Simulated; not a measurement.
# Neighbours in PbS, shell by shell

PbS, hexagonal, space group P6₃/mmc (No. 194), a = 4.946 Å and c = 5.933 Å. This is the relaxed structure, by PBEsol.

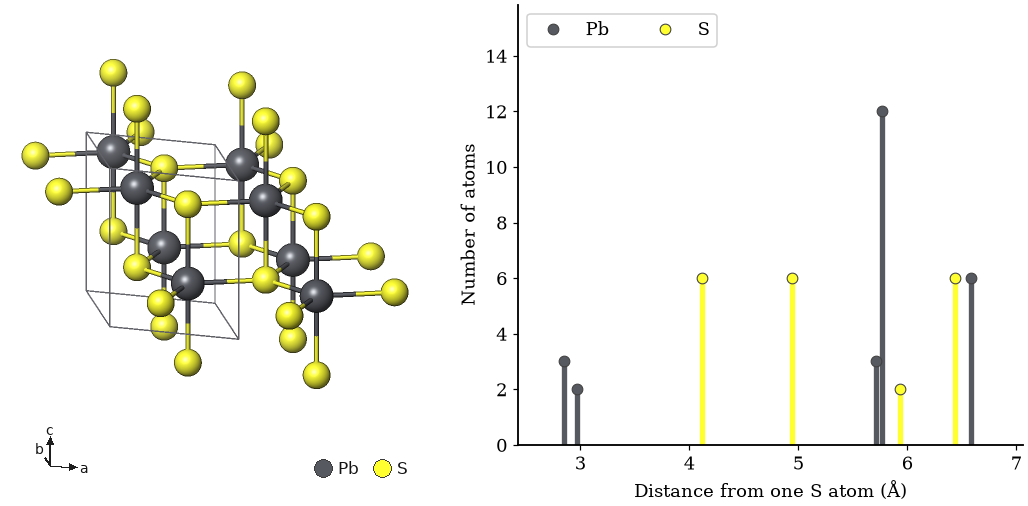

Counting outward from one S, the atoms come in shells: 3 Pb at 2.86 Å, 2 Pb at 2.97 Å, 6 S at 4.12 Å and 6 S at 4.95 Å. A pair distribution function has its peaks at these distances, each broadened by the atoms' motion. The nearest other S atoms lie 4.12 Å away, 1.44 times as far as the first shell.

```
distance (Å)  element  atoms
       2.855       Pb      3
       2.966       Pb      2
       4.117        S      6
       4.946        S      6
       5.711       Pb      3
       5.767       Pb     12
       5.933        S      2
       6.435        S      6
       6.584       Pb      6
```

The structure was constructed for the calculation and doesn't come from an experiment.

Cost of the run (cell relaxation, PBEsol, PbS, 4 atoms, k-mesh 6×6×4, cutoff 420 eV): 5.4 s of wall time on 4 threads of Intel Xeon Platinum 8488C (Sapphire Rapids), shared host.
